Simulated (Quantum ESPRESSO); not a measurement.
# Band structure of CaO

A single layer of CaO with a hexagonal cell, flat, with a = 3.770 Å in the plane. The bands below were taken from a PBE calculation by Quantum ESPRESSO (a plane-wave cutoff of 980 eV). Dots are the computed points. Zero is the top of the valence band.

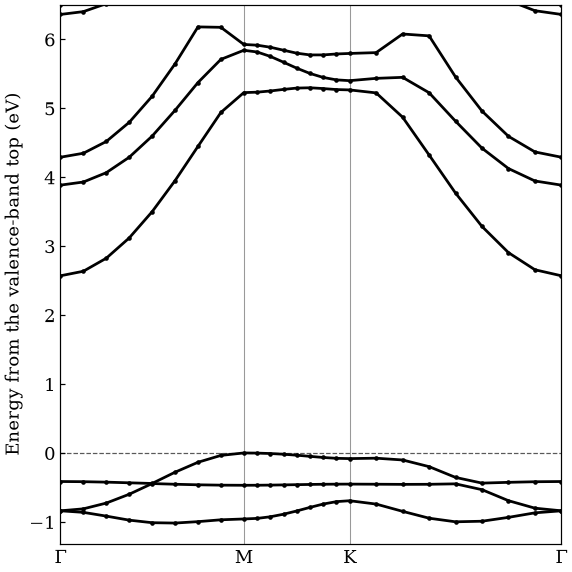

**Where on the path does the valence band peak?** At M.

**Where is the bottom of the conduction band?** At Γ.

**Is the gap on this path direct, and how large is it?** Indirect, 2.57 eV; the smallest vertical gap is 2.98 eV.

PBE as a rule gives too small a gap, so the measured one is probably larger.

Measured cost of this study's runs, whether or not they are used above (Quantum ESPRESSO's pw.x, PBE, CaO, 2 atoms, cutoff 72 Ry), all on 4 MPI ranks of Arm Neoverse V1, shared host:

| run | k-mesh | wall time |
| --- | --- | --- |
| SCF | 9×9×1 | 11 s |
| bands at fixed density | – | 12 s |

Each time is that of one step. Some steps read the files of earlier runs, which need not all be listed here.

[This study's Quantum ESPRESSO runs used version 7.5.]
